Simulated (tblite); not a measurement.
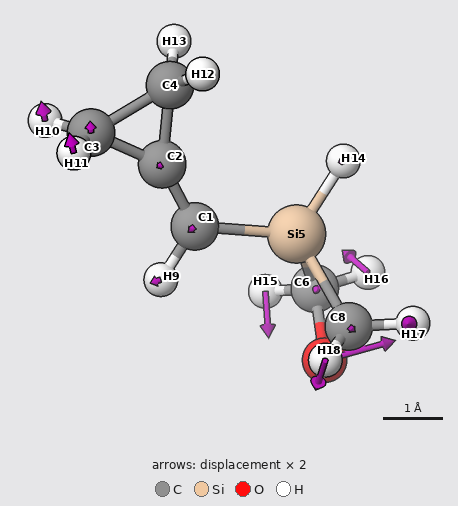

A relaxation of C6H10OSi. The starting structure is drawn; purple arrows show the displacements, magnified 2 times. The two geometries are superimposed by the best rigid fit.

Style: ball-and-stick. Shown from a free direction.

Computed with GFN2-xTB geometry optimisation, gas phase (tblite 0.8.0). 

Question: Which element moves most?

Answer: Oxygen: up to 0.65 Å, against 0.42 Å for hydrogen.

Question: What did the optimiser do to the structure, and how much energy did it gain?

Answer: After 77 geometry steps the energy has fallen by 41.1 kJ/mol. The largest move after the best rigid fit is that of the O atom, 0.65 Å. By element the largest moves are O 0.65 Å, H 0.42 Å, C 0.11 Å, Si 0.02 Å. Some distances before and after: C–Si 1.858 → 1.924 Å, C–C 1.575 → 1.519 Å, C–Si 1.826 → 1.875 Å, C–C 1.414 → 1.462 Å. Bond angles that change, for instance: C–C–C 144.6° → 149.6°, C–C–C 67.4° → 62.6°, C–O–C 98.4° → 103.1°. Among other motions, torsion angles change about C–O by about 30°, C–O by about 30°, C–Si by about 25°.

The GFN2-xTB geometry optimisation behind this (18 atoms in its input) took 0.92 s on one thread of Arm Neoverse N1, with a peak memory of 0.18 GiB. The host was shared with other jobs, which can slow a run.
